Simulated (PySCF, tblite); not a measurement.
# C4H10N2SeSi2: geometry, infrared bands and NMR shifts

What infrared bands and NMR shifts should C4H10N2SeSi2 (`C=CC[Si@](N)([SeH])[SiH2]C#N`) show?

Programs: tblite 0.8.0 and PySCF 2.14.0, with density-fitted response routines of our own. Each step states its level of theory. These are calculated values for one molecule in the gas phase, unless marked as measured. Atoms count from 0, in the outputs and in this text.

## (1) The molecule as given

19 atoms, charge 0, multiplicity 1; geometry from: force field or distance geometry start.

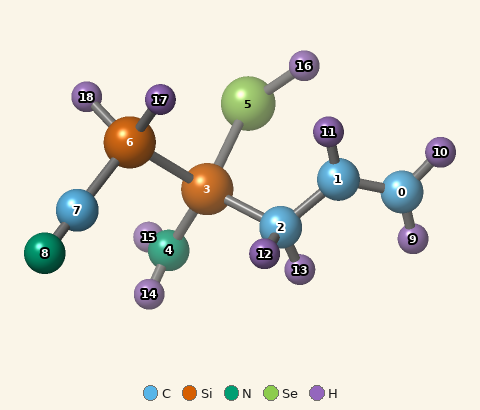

As it starts; carbon blue, silicon orange, nitrogen teal, selenium green, hydrogen purple, atoms numbered; sticks join atoms by distance.

## (2) Relaxing the molecule with GFN2-xTB

The job: settings as JSON, then the geometry in Å.

```
{"job": {"kind": "relax", "xc": "GFN2-xTB", "basis": "xTB"}, "charge": 0, "multiplicity": 1}
C      3.042600     0.364500    -0.924800
C      1.717000     0.099600    -1.056100
C      0.683200     0.877200    -0.345900
Si    -0.357400    -0.148100     0.792400
N     -0.781400     0.770900     2.200200
Se     0.878400    -1.950400     1.456000
Si    -2.199800    -0.933700    -0.194400
C     -3.442900     0.398900    -0.294000
N     -4.221600     1.247600    -0.371800
H      3.395000     1.179600    -0.301200
H      3.715700    -0.289000    -1.492900
H      1.391700    -0.729900    -1.672400
H      0.070200     1.521400    -1.016900
H      1.226100     1.598900     0.323300
H     -1.310200     1.651700     2.077600
H     -0.849900     0.315900     3.120400
H      1.681300    -2.428100     0.239600
H     -1.946400    -1.507100    -1.524200
H     -2.701500    -2.030600     0.657400
```

Launch:

```
> OMP_NUM_THREADS=1 python probes_run.py task.json out
```

The driver reads the jobs from task.json and runs them one after another.

Output:

```text
step      E/eV     max force
  0    -709.02457    2.164
  1    -709.17656    4.174
  2    -709.24020    3.435
  3    -709.35309    1.654
  4    -709.40745    0.502
  5    -709.45250    0.617
  6    -709.50343    0.870
  7    -709.53516    0.575
  8    -709.55770    0.310
  9    -709.57653    0.324
 10    -709.59316    0.411
 11    -709.60583    0.357
 12    -709.61635    0.213
 13    -709.62295    0.192
 14    -709.62816    0.245
 15    -709.63403    0.221
 16    -709.63856    0.157
 17    -709.64154    0.113
 18    -709.64366    0.109
 19    -709.64572    0.121
 20    -709.64786    0.115
 21    -709.64953    0.091
 22    -709.65060    0.078
 23    -709.65141    0.077
 24    -709.65229    0.072
 25    -709.65352    0.093
 26    -709.65510    0.096
 27    -709.65660    0.106
 28    -709.65757    0.071
 29    -709.65810    0.059
 30    -709.65855    0.058
 31    -709.65918    0.088
 32    -709.66007    0.093
 33    -709.66115    0.089
 34    -709.66234    0.110
 35    -709.66384    0.108
 36    -709.66580    0.140
 37    -709.66798    0.147
 38    -709.66984    0.090
 39    -709.67106    0.089
 40    -709.67196    0.083
 41    -709.67296    0.098
 42    -709.67399    0.083
 43    -709.67495    0.108
 44    -709.67592    0.101
 45    -709.67698    0.102
 46    -709.67815    0.112
 47    -709.67935    0.088
 48    -709.68044    0.113
 49    -709.68148    0.120
 50    -709.68266    0.099
 51    -709.68401    0.109
 52    -709.68523    0.086
 53    -709.68581    0.136
 54    -709.68736    0.082
 55    -709.68850    0.072
 56    -709.68975    0.117
 57    -709.69104    0.116
 58    -709.69278    0.105
 59    -709.69471    0.096
 60    -709.69662    0.090
 61    -709.69772    0.182
 62    -709.69899    0.125
 63    -709.70023    0.081
 64    -709.70259    0.072
 65    -709.70384    0.084
 66    -709.70494    0.088
 67    -709.70584    0.076
 68    -709.70694    0.061
 69    -709.70800    0.092
 70    -709.70898    0.092
 71    -709.70976    0.071
 72    -709.71041    0.053
 73    -709.71096    0.051
 74    -709.71144    0.052
 75    -709.71187    0.050
 76    -709.71226    0.052
 77    -709.71261    0.044
 78    -709.71287    0.036
 79    -709.71306    0.032
 80    -709.71325    0.038
 81    -709.71355    0.058
 82    -709.71398    0.064
 83    -709.71447    0.051
 84    -709.71486    0.048
 85    -709.71515    0.044
 86    -709.71545    0.047
 87    -709.71578    0.047
 88    -709.71608    0.038
 89    -709.71627    0.026
 90    -709.71640    0.031
 91    -709.71653    0.037
 92    -709.71672    0.042
 93    -709.71697    0.046
 94    -709.71721    0.034
 95    -709.71738    0.031
 96    -709.71748    0.024
 97    -709.71755    0.022
 98    -709.71764    0.024
 99    -709.71777    0.040
100    -709.71793    0.045
101    -709.71809    0.030
102    -709.71821    0.022
103    -709.71829    0.021
104    -709.71839    0.040
105    -709.71855    0.056
106    -709.71870    0.097
107    -709.71886    0.033
108    -709.71895    0.028
109    -709.71900    0.016
110    -709.71904    0.021
111    -709.71914    0.039
112    -709.71925    0.042
113    -709.71936    0.027
114    -709.71943    0.019
115    -709.71951    0.026
116    -709.71964    0.037
117    -709.71983    0.049
118    -709.72003    0.042
119    -709.72021    0.028
120    -709.72039    0.032
121    -709.72058    0.038
122    -709.72078    0.029
123    -709.72091    0.021
124    -709.72100    0.018
125    -709.72108    0.023
126    -709.72119    0.033
127    -709.72135    0.034
128    -709.72155    0.027
129    -709.72175    0.030
130    -709.72190    0.032
131    -709.72204    0.029
132    -709.72223    0.030
133    -709.72250    0.043
134    -709.72282    0.052
135    -709.72313    0.050
136    -709.72340    0.050
137    -709.72367    0.037
138    -709.72396    0.046
139    -709.72425    0.047
140    -709.72450    0.039
141    -709.72470    0.040
142    -709.72481    0.031
143    -709.72489    0.020
144    -709.72498    0.022
145    -709.72503    0.030
146    -709.72511    0.029
147    -709.72520    0.022
148    -709.72527    0.018
149    -709.72534    0.026
150    -709.72540    0.025
151    -709.72543    0.014
152    -709.72545    0.010
```

Step by step: (not every step is listed)

```
step  energy from step 0 (eV)  largest force (eV/Å)
   0                   0.0000                2.1641
   1                  -0.1520                4.1739
   2                  -0.2156                3.4354
   3                  -0.3285                1.6537
   4                  -0.3829                0.5017
   5                  -0.4279                0.6171
   6                  -0.4789                0.8704
   7                  -0.5106                0.5754
   8                  -0.5331                0.3101
  21                  -0.6250                0.0906
  34                  -0.6378                0.1095
  47                  -0.6548                0.0881
  60                  -0.6721                0.0904
  73                  -0.6864                0.0507
  86                  -0.6909                0.0467
  99                  -0.6932                0.0401
 112                  -0.6947                0.0422
 125                  -0.6965                0.0229
 138                  -0.6994                0.0461
 147                  -0.7006                0.0220
 148                  -0.7007                0.0180
 149                  -0.7008                0.0264
 150                  -0.7008                0.0253
 151                  -0.7009                0.0140
 152                  -0.7009                0.0099
```

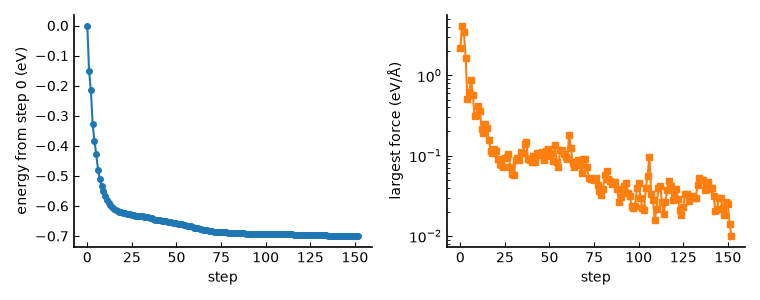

Energy and force, step by step.

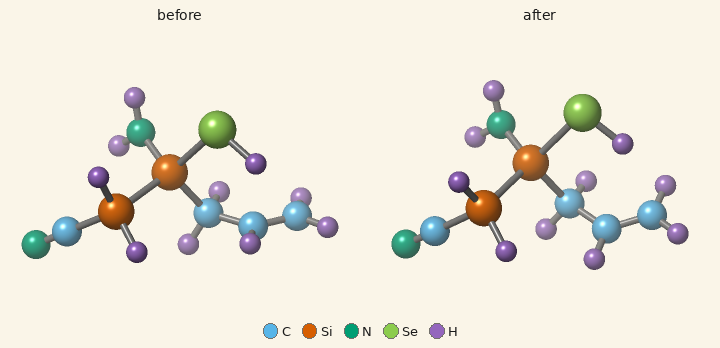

Before and after, at one scale.

Close pairs (by a distance rule), those that changed most:

```
   bond  before (Å)  after (Å)  change (Å)
Si3–Si6       2.233      2.348      +0.115
Se5–H16       1.534      1.431      -0.103
 C2–Si3       1.852      1.929      +0.077
 Si6–C7       1.825      1.868      +0.042
Si3–Se5       2.284      2.326      +0.042
 C2–H13       1.124      1.090      -0.034
  C0–C1       1.358      1.324      -0.034
 N4–H14       1.035      1.007      -0.028
```

The next job starts from the end point, and lists it.

## (3) Harmonic vibrations with GFN2-xTB

The job: settings as JSON, then the geometry in Å.

```
{"job": {"kind": "ir", "xc": "GFN2-xTB", "basis": "xTB"}, "charge": 0, "multiplicity": 1}
C      2.778325    -0.064404    -1.086506
C      1.499896     0.261023    -1.203736
C      0.741992     1.034213    -0.192099
Si    -0.324299    -0.124826     0.921216
N     -0.774892     0.816316     2.292831
Se     1.102170    -1.736006     1.804826
Si    -2.056101    -1.132620    -0.302326
C     -3.296930     0.251704    -0.480929
N     -4.015885     1.141669    -0.555995
H      3.376377     0.286343    -0.260007
H      3.289655    -0.655581    -1.826814
H      0.930448    -0.088107    -2.056374
H      0.074373     1.744376    -0.678311
H      1.423886     1.590227     0.450929
H     -1.429634     1.574593     2.193581
H     -0.879025     0.374240     3.192006
H      2.085736    -1.533633     0.785043
H     -1.736740    -1.519603    -1.680378
H     -2.799158    -2.210674     0.355353
```

Output:

```text
mode    cm-1     km/mol
  1       6.2      5.51
  2      35.7      0.40
  3      49.7      9.82
  4      82.7      0.15
  5      95.8      2.24
  6     107.3      1.73
  7     128.1      5.95
  8     146.1      3.43
  9     173.7     27.94
 10     190.0      9.82
 11     197.1     12.51
 12     251.0      7.16
 13     266.3      7.67
 14     283.9     13.86
 15     332.8     30.99
 16     386.4     17.18
 17     406.3     23.77
 18     433.0     25.85
 19     469.1    216.82
 20     554.1     13.89
 21     568.0     30.45
 22     609.8     63.41
 23     624.5     28.87
 24     664.4    292.98
 25     725.8     15.56
 26     763.4    190.01
 27     780.7     21.35
 28     801.9    145.22
 29     886.6     16.63
 30     895.0    107.00
 31     954.8     15.62
 32    1021.4     10.32
 33    1049.6     23.38
 34    1175.2     48.40
 35    1191.3      3.59
 36    1294.3      4.47
 37    1408.0      4.65
 38    1456.2      2.92
 39    1496.6     74.47
 40    1692.6     24.68
 41    2089.7    118.63
 42    2230.7    279.41
 43    2245.0    177.89
 44    2338.6     74.76
 45    2989.3     29.80
 46    2990.8     12.52
 47    3045.3     38.34
 48    3091.2     18.98
 49    3125.9     38.63
 50    3465.7     20.80
 51    3505.3      0.57
```

Which atoms move in the most intense modes:

```
cm⁻¹  km/mol                                  atoms
 469   216.8            H14 37 %, H15 36 %, N4 16 %
 664   293.0           Si6 32 %, H17 28 %, H18 25 %
 763   190.0                     H18 45 %, H17 44 %
 802   145.2  H14 21 %, H12 16 %, H15 15 %, C2 14 %
 895   107.0                      N4 48 %, Si3 38 %
2090   118.6                               H16 99 %
2231   279.4                               H17 93 %
2245   177.9                               H18 93 %
```

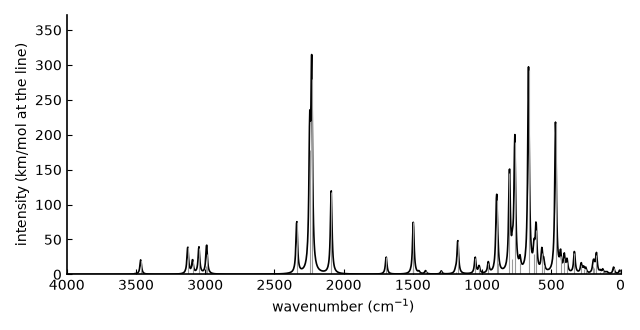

The infrared spectrum from these modes, unscaled. Lines are broadened to a width of 14 cm⁻¹ (Lorentzian).

## (4) NMR shieldings: PBE0/pcSseg-1

Same as in step 3 but for these lines:

```diff
@@ -1,2 +1,2 @@
-{"job": {"kind": "ir", "xc": "GFN2-xTB", "basis": "xTB"}, "charge": 0, "multiplicity": 1}
+{"job": {"kind": "nmr", "xc": "PBE0", "basis": "pcSseg-1"}, "charge": 0, "multiplicity": 1}
 C      2.778325    -0.064404    -1.086506
```

Level: GIAO PBE0/pcSseg-1 NMR shielding, non-relativistic, gas phase.

Output:

```text
coarse grid: 75840 points
cycle   1  E = -3247.2611844305  dE = -1.483e-01  |g| = 8.848e-01  |ddm| = 4.170e+00
cycle   2  E = -3247.1060875114  dE =  1.551e-01  |g| = 1.078e+00  |ddm| = 1.372e+00
cycle   3  E = -3247.3239022292  dE = -2.178e-01  |g| = 4.418e-01  |ddm| = 1.092e+00
cycle   4  E = -3247.3626996847  dE = -3.880e-02  |g| = 1.203e-01  |ddm| = 2.786e-01
cycle   5  E = -3247.3656976236  dE = -2.998e-03  |g| = 2.983e-02  |ddm| = 1.083e-01
cycle   6  E = -3247.3658630509  dE = -1.654e-04  |g| = 7.554e-03  |ddm| = 2.834e-02
cycle   7  E = -3247.3658766498  dE = -1.360e-05  |g| = 1.953e-03  |ddm| = 9.170e-03
cycle   8  E = -3247.3658775033  dE = -8.535e-07  |g| = 6.979e-04  |ddm| = 2.419e-03
final grid: 157464 points
cycle   9  E = -3247.3658516044  dE =  7.194e-08  |g| = 1.133e-03  |ddm| = 3.434e-03
cycle  10  E = -3247.3658508973  dE =  7.072e-07  |g| = 2.007e-03  |ddm| = 2.574e-03
cycle  11  E = -3247.3658519344  dE = -1.037e-06  |g| = 1.550e-04  |ddm| = 1.626e-03
cycle  12  E = -3247.3658519395  dE = -5.116e-09  |g| = 5.319e-05  |ddm| = 1.281e-04
cycle  13  E = -3247.3658519401  dE = -6.266e-10  |g| = 8.643e-06  |ddm| = 4.148e-05
converged SCF energy = -3247.3658519401

GIAO shielding tensors (ppm)
atom      isotropic    diamagn.    paramagn.     s11        s22        s33       span
  0 C       64.014     254.988    -190.974    -46.475     79.805    158.713    205.188
  1 C       42.801     258.983    -216.182    -80.087     41.530    166.960    247.046
  2 C      150.777     256.729    -105.952    120.720    156.807    174.805     54.085
  3 Si     339.972     880.180    -540.208    313.043    335.680    371.194     58.152
  4 N      242.572     317.759     -75.187    212.736    246.935    268.045     55.309
  5 Se    2193.213    3003.633    -810.421   1927.294   2218.241   2434.104    506.810
  6 Si     459.765     880.373    -420.609    444.451    463.336    471.508     27.056
  7 C       63.519     263.969    -200.450    -50.858    -47.303    288.718    339.576
  8 N      -99.523     337.632    -437.155   -299.329   -295.390    296.149    595.478
  9 H       26.311      31.957      -5.646     21.474     25.772     31.687     10.213
 10 H       26.307      29.756      -3.448     22.904     25.672     30.346      7.442
 11 H       25.686      33.551      -7.865     22.596     25.617     28.846      6.250
 12 H       28.945      34.154      -5.209     25.642     27.717     33.476      7.835
 13 H       29.767      33.635      -3.868     26.317     28.137     34.848      8.531
 14 H       30.746      32.257      -1.511     22.736     26.551     42.949     20.213
 15 H       30.649      30.580       0.069     22.155     28.416     41.378     19.223
 16 H       30.148      33.535      -3.388     18.291     25.182     46.969     28.678
 17 H       27.648      29.322      -1.674     24.254     26.292     32.398      8.143
 18 H       27.627      27.721      -0.093     23.578     26.532     32.772      9.194
```

Run time: 2 min. Hardware: 1 thread of Arm Neoverse N1, shared host; peak memory 1.2 GiB.

The references, computed at this level on geometries of the same kind, shield at (ppm): ¹H TMS 31.72, ¹³C TMS 186.9, ²⁹Si TMS 349.2, ¹⁵N NH3 267.7, ⁷⁷Se Me2Se 1758. Their shielding less the atom's gives the shift. The references are single molecules in the gas phase, so shifts against H2O, NH3, PH3, H3PO4 or CFCl3 are not on the usual liquid scales and can be off by tens of ppm. Atoms listed in one row are averaged.

```
   atoms                                  environment  σ (ppm)  δ (ppm)
      C1                                    alkene CH     42.8    144.1
      C7                               nitrile carbon     63.5    123.4
      C0                         terminal =CH2 carbon     64.0    122.9
      C2                 allylic sp3 CH2 bonded to Si    150.8     36.1
     H11                     hydrogen on an alkene CH    25.69     6.03
     H10           hydrogen on a terminal =CH2 carbon    26.31     5.41
      H9           hydrogen on a terminal =CH2 carbon    26.31     5.41
     H18        hydrogen on a silicon bonded to C, Si    27.63     4.09
     H17        hydrogen on a silicon bonded to C, Si    27.65     4.07
     H12  hydrogen on an allylic sp3 CH2 bonded to Si    28.95     2.77
     H13  hydrogen on an allylic sp3 CH2 bonded to Si    29.77     1.95
     H16          hydrogen on a selenium bonded to Si    30.15     1.57
H14, H15          hydrogen on a nitrogen bonded to Si    30.70     1.02
     Si3               silicon bonded to C, N, Se, Si    340.0      9.2
     Si6                 silicon bonded to C, Si, 2 H    459.8   -110.6
      N8                             nitrile nitrogen    -99.5    367.3
      N4                   nitrogen bonded to Si, 2 H    242.6     25.2
     Se5                     selenium bonded to Si, H     2193     -435
```

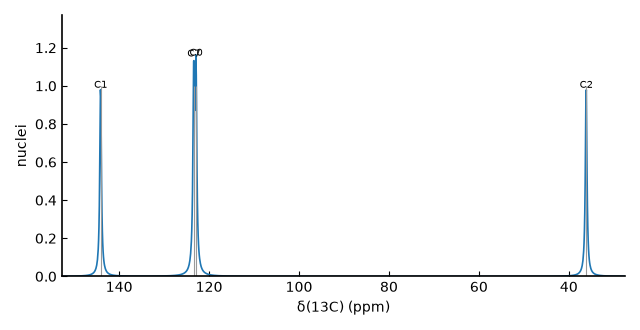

¹³C lines at the computed shifts, without couplings. Lines are broadened to a width of 0.43 ppm (Lorentzian).

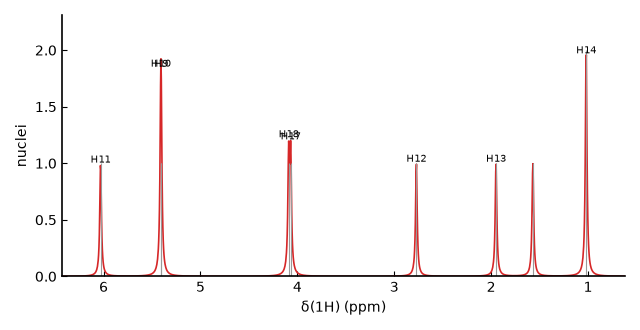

¹H lines at the computed shifts, without couplings. Lines are broadened to a width of 0.02 ppm (Lorentzian).

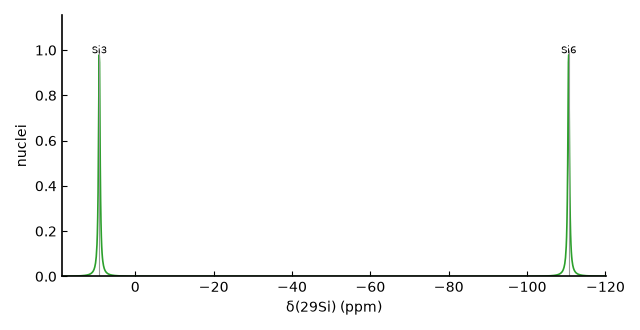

²⁹Si lines at the computed shifts, without couplings. Lines are broadened to a width of 0.48 ppm (Lorentzian).

Charges from the same density, by scheme (e):

```
atoms  Mulliken    IAO  Hirshfeld  ESP fit
   C0     -0.17  -0.34      -0.11    -0.40
   C1     -0.26  -0.12      -0.04    -0.19
   C2     -0.46  -0.53      -0.15    -0.39
  Si3      0.74   0.81       0.31     0.66
   N4     -0.61  -0.83      -0.31    -1.16
  Se5     -0.44  -0.26      -0.11    -0.29
  Si6      0.43   0.40       0.27    -0.15
   C7     -0.20  -0.15      -0.04     0.33
   N8     -0.21  -0.21      -0.21    -0.45
```

IAO charges:

C0 -0.34; C1 -0.12; C2 -0.53; Si3 0.81; N4 -0.83; Se5 -0.26; Si6 0.40; C7 -0.15; N8 -0.21; H9 0.15; H10 0.15; H11 0.14; H12 0.16; H13 0.17; H14 0.27; H15 0.27; H16 0.07; H17 -0.08; H18 -0.08

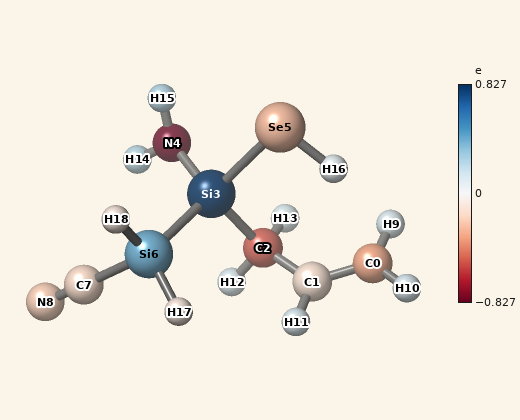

IAO charges, as colours on the atoms.

Mayer bond orders: C0–C1 1.94, C1–C2 1.04, C2–Si3 0.86, Si3–N4 1.05, Si3–Se5 0.93, Si3–Si6 0.83, Si6–C7 0.81, C7–N8 2.93.

## (5) Summary of results

| quantity | value |
| --- | --- |
| strongest single infrared mode (GFN2-xTB) | 664 cm⁻¹, 293 km/mol |
| zero-point energy (GFN2-xTB) | 79.7 kcal/mol |
| ¹³C shifts against TMS (PBE0/pcSseg-1) | 144.1, 123.4, 122.9, 36.1 ppm |
| ¹H shifts against TMS (PBE0/pcSseg-1, means over atoms taken as alike) | 6.03, 5.41, 5.41, 4.09, 4.07, 2.77, 1.95, 1.57, 1.02 ppm |
| ²⁹Si shifts against TMS (PBE0/pcSseg-1) | 9.2, -110.6 ppm |
| ¹⁵N shifts against NH3 (PBE0/pcSseg-1) | 367.3, 25.2 ppm |
| ⁷⁷Se shifts against Me2Se (PBE0/pcSseg-1) | -435 ppm |

**Reading.** The optimisation took 152 steps and gained 0.701 eV; among the close pairs (by a distance rule), Si3–Si6 changed most, from 2.233 to 2.348 Å. All 51 modes are real, so the xTB geometry is a minimum. The strongest single mode, at 664 cm⁻¹, has its largest shares on Si6, H17 and H18 (the list is cut at 3 atoms). GFN2-xTB is a fitted tight-binding method: band positions and strengths are rough. Its intensities can rank the bands wrongly. C1 (alkene CH) lies farthest downfield among carbon, at 144.1 ppm; the olefinic region. The most deshielded hydrogen is H11 (hydrogen on an alkene CH), at 6.03 ppm: a vinylic proton, deshielded by the sp2 carbon and the C=C anisotropy. At PBE0/pcSseg-1: The widest tensor belongs to N8: span 595 ppm, with a paramagnetic part of -437 ppm. Spin-orbit coupling is left out, which matters for shieldings and couplings at and beside the heavy atoms.
